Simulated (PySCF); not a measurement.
```xyz
7

F     1.1815   -0.7095    1.2020
C     0.6127   -0.1704    0.0815
Cl    1.8550    0.0013   -1.1645
C    -0.5205    0.7594    0.2029
C    -0.7959   -0.4469   -0.2387
H    -0.8332    1.7374    0.4759
H    -1.4962   -1.1664   -0.5862
```

Geometry: GFN2-xTB.

The calculation used PBE0/pcSseg-1, SCF density, gas phase, non-relativistic in PySCF 2.14.0.

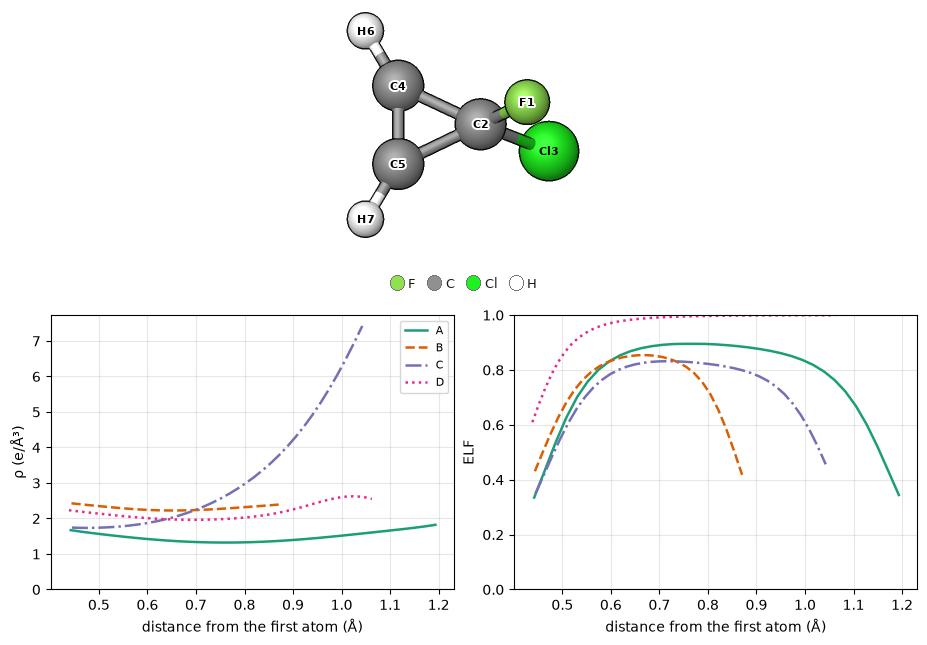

C$_{3}$H$_{2}$ClF (SMILES FC1(Cl)C=C1). Electron density and ELF along straight lines between neighbouring atoms. The curves leave out the atomic cores. The structure is drawn too.

### Which curve belongs to which contact (C–C, C–Cl, C–F and C–H)? The first atom named is at distance zero.

Curve A: C–Cl (1.77 Å): the density is about 1.4 e/Å³ at the midpoint; the ELF peaks at about 0.90 between the atoms (localised, covalent bonding). Curve B: C–C (1.31 Å): ρ is about 2.2 e/Å³ halfway; the ELF peaks at about 0.85 between the atoms (a short, multiple covalent bond). Curve C: C–F (1.37 Å): ρ at the midpoint is about 2.2 e/Å³, with its minimum of 1.7 e/Å³ about 0.5 Å from C; the ELF peaks at about 0.85 between the atoms, as expected for a polar covalent bond. Curve D: C–H (1.06 Å): ρ at the midpoint is about 2.1 e/Å³; the ELF climbs to about 1 towards the hydrogen, as it does in any bond to H; a covalent bond by its length.

Run time: the PBE0/pcSseg-1 NMR shielding run behind this (7 atoms in its input) took 11 s of wall time on one thread of Intel Xeon Platinum 8259CL, with a peak memory of 0.45 GiB. The host was shared, so the time is rough.
